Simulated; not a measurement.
The input:

```
crystal:
  lattice:
    - [0.0, 2.9969, 0.0]
    - [2.595414, -1.49845, 0.0]
    - [-0.865131, 1.49845, -8.256459]
  atoms:
    - { symbol: Pt, position: [0.0, 0.0, 0.0] }
    - { symbol: O, position: [0.3894, 0.6521, 0.8733] }
    - { symbol: O, position: [0.6106, 0.3479, 0.1267] }
    - { symbol: Ag, position: [0.7911, 0.22333, 0.64113] }
    - { symbol: Ag, position: [0.2089, 0.77667, 0.35887] }
  symmetry: { tolerance: 0.0003 }
kpoints:
  mp_grid: { grid: [10, 10, 3], shift: [0, 0, 0] }
  band_path:
    path:
      - [0.32601661, -0.66300831, 0.66300831]
      - [0.0, -0.5, 0.5]
      - [0.0, 0.0, 0.0]
      - [0.0, -0.5, 0.0]
      - [0.34797535, -0.67398767, 0.17398767]
    npoints: 13
magnetization:
  spin_polarized: false
scf:
  occupations: { method: fermi_dirac }
  lower_state_search: "off"
  max_iter: 200
hamiltonian:
  pseudopotentials: { kind: paw }
  xc: pbe
basis:
  ecutwfc: 420
  fft_grid_basis: typed
output:
  forces: true
  stress: true
  eigenvalues: true
  bader: true
  populations: true
  elf: true
  write_potential: true
  volumetric_format: npy
  dos:
    e_range: [-12, 8]
    de: 0.05
    projected: { site_lists: { Ag: [Ag], O: [O], Pt: [Pt] } }
checkpoint:
  read: saved_state
```

What will the band structure and density of states look like? The path is C2–Y2–Γ–M2–D.

A metal: 2 bands cross the Fermi level along this path. Bands cross the Fermi level on Y2–Γ and Γ–M2, and not on C2–Y2 and M2–D. At D the nearest levels lie 2.10 eV below and 0.43 eV above the Fermi level. The density of states at the Fermi level is about 2.1 per eV and cell (mean within 0.25 eV), or 0.42 per atom.

The structure was built from a prototype or by substitution, so it need not be a known phase. The atoms aren't at rest in this cell (largest force 1.2 eV/Å), so the relaxed material can differ. The cell is at 23 GPa in this functional. Spin-orbit coupling is left out, which matters for Pt.

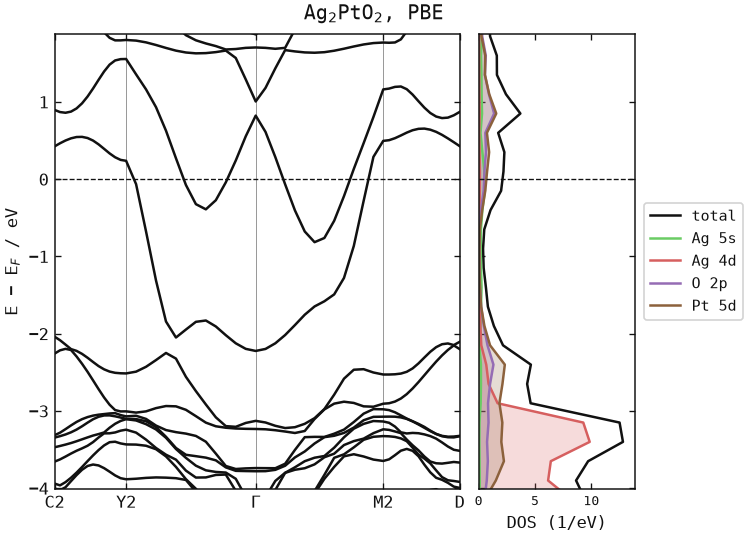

Band structure and density of states. Energies are counted from the Fermi level. The partial curves are projected on Löwdin-orthogonalised atomic shells.

Run time: the run behind this (5 atoms in its input) took 50 s (wall time) on one thread (processor not recorded). The program was a development build.
